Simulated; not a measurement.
Input file:

```
crystal:
  periodic: [false, false, false]
  atoms:
    - {symbol: C, position_ang: [-0.190970, 0.704523, -0.058552]}
    - {symbol: Br, position_ang: [0.171270, -2.667138, -0.459567]}
    - {symbol: F, position_ang: [0.179238, 2.018926, 0.133653]}
    - {symbol: Sn, position_ang: [1.613236, -0.597976, -0.096705]}
    - {symbol: H, position_ang: [-0.748546, 0.607402, -1.008729]}
    - {symbol: H, position_ang: [-0.872197, 0.384732, 0.751901]}
basis:
  gaussian:
    orbitals: def2-TZVPD
total_charge: 0
hamiltonian:
  xc: {name: PBE0}
output: {forces: true, orbitals: {seedname: orbitals}}
```

Command:

```sh
dft run input.yaml --threads 1 --pin off --max-ram 2610MiB --events-out events.jsonl --progress --plain --runs-dir runs
```

Geometry: PBE0-D3(BJ)/def2-SVP; core potentials replace the inner electrons of Sn.

Computed with isolated molecule in a Gaussian basis; Kohn-Sham density functional theory, functional PBE0.

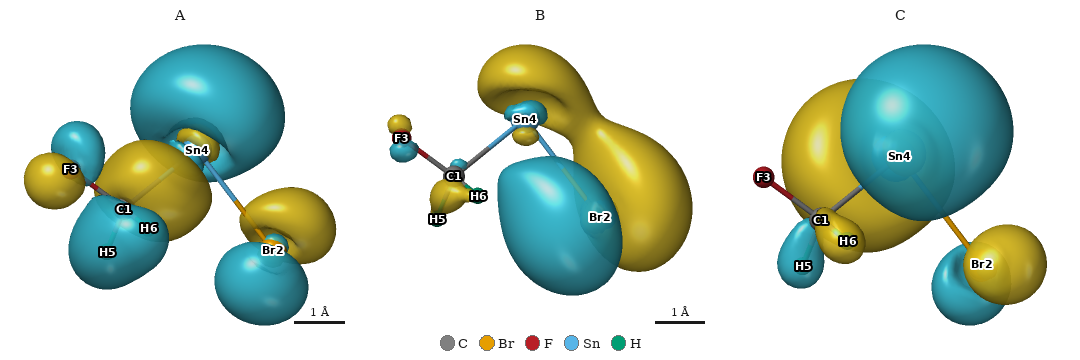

CH₂BrFSn (SMILES F[CH2][Sn][Br]). Three frontier orbitals at ±0.08 Å⁻³ᐟ² (yellow and cyan are the two phases), in no order.

**Order the three orbitals by energy and name them.**

B is the HOMO−1 (−8.46 eV). Its weight (Hirshfeld) is mainly on Br2 (about 80 %) and Sn4 (about 15 %); largely a lone pair of Br2. A is the HOMO (−6.83 eV). By Hirshfeld shares it lies mainly on Sn4 (about 45 %), C1 (about 25 %), Br2 (about 15 %) and F3 (about 10 %). C is the LUMO (−3.09 eV). It lies mainly on Sn4 (about 85 %) and Br2 (about 10 %).

**What is the HOMO–LUMO gap?**

3.74 eV between the orbital energies.

Timing: the run behind this (6 atoms in its input) needed 38 s (wall time) on one thread of AMD EPYC (Zen 3). The host was shared with other jobs. The program was a development build.
